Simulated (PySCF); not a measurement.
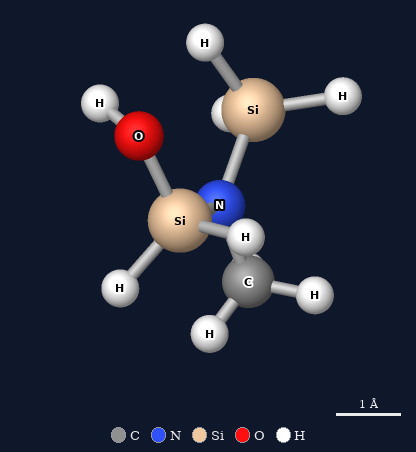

Starting structure of CH$_{9}$NOSi$_{2}$. Style: ball-and-stick. Shown from a free direction.

The start comes from GFN2-xTB. Its atoms were then displaced at random by about 0.01 Å.

Method: PBE0-D3(BJ)/def2-SVP geometry optimisation, gas phase (PySCF).

```xyz
14

C    -1.0309   -1.3441    0.2449
N    -0.1900   -0.1724    0.3938
Si   -1.0066    1.3445    0.6522
Si    1.4841   -0.3741   -0.1601
O     2.3693    0.8906    0.2208
H    -1.4677   -1.3734   -0.7732
H    -1.8734   -1.2657    0.9433
H    -0.4798   -2.2302    0.4252
H    -1.7542    1.7854   -0.4964
H    -1.9051    1.1230    1.7966
H     0.0248    2.3298    1.0146
H     1.5945   -0.4004   -1.6021
H     1.8954   -1.5882    0.4922
H     2.3325    1.2600    1.1205
```

**What does the optimiser find from here?**

Over 19 geometry steps the energy falls by 8.35 kcal/mol. H14 moves most after the best rigid fit: 1.76 Å. By element the largest moves are H 1.76 Å, O 1.09 Å, Si 0.49 Å, C 0.29 Å, N 0.29 Å. Near-neighbour distances that change, for instance: Si4–O5 1.590 → 1.666 Å, Si3–H9 1.440 → 1.497 Å, C1–H8 1.059 → 1.102 Å, Si4–H12 1.446 → 1.483 Å. Among the angles between lasting bonds that change: N2–Si3–H10 105.7° → 111.6°, C1–N2–Si4 115.0° → 120.5°, N2–Si4–O5 111.1° → 115.3°. Among other motions, groups turn about N2–Si4 by about 65°, C1–N2 by about 40°, N2–Si3 by about 20°. The run took 95 s on 1 thread of Arm Neoverse V2, with other jobs on the host.

Final geometry:

```xyz
14

C    -0.9187   -1.2984    0.5134
N    -0.2301   -0.0727    0.1292
Si   -1.1684    1.4019    0.1928
Si    1.4813   -0.0814   -0.1784
O     2.4430    0.2976    1.1287
H    -1.8698   -1.4152   -0.0355
H    -1.1553   -1.3353    1.5931
H    -0.3043   -2.1822    0.2787
H    -2.3607    1.2949   -0.7065
H    -1.6800    1.6698    1.5754
H    -0.2941    2.5281   -0.2423
H     1.8080    0.9689   -1.1738
H     1.7908   -1.4632   -0.6614
H     2.4511   -0.3279    1.8588
```

The end point in the same view:

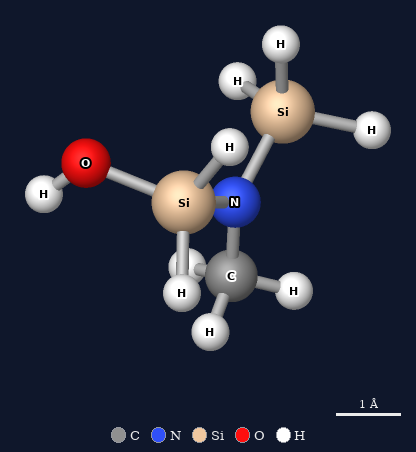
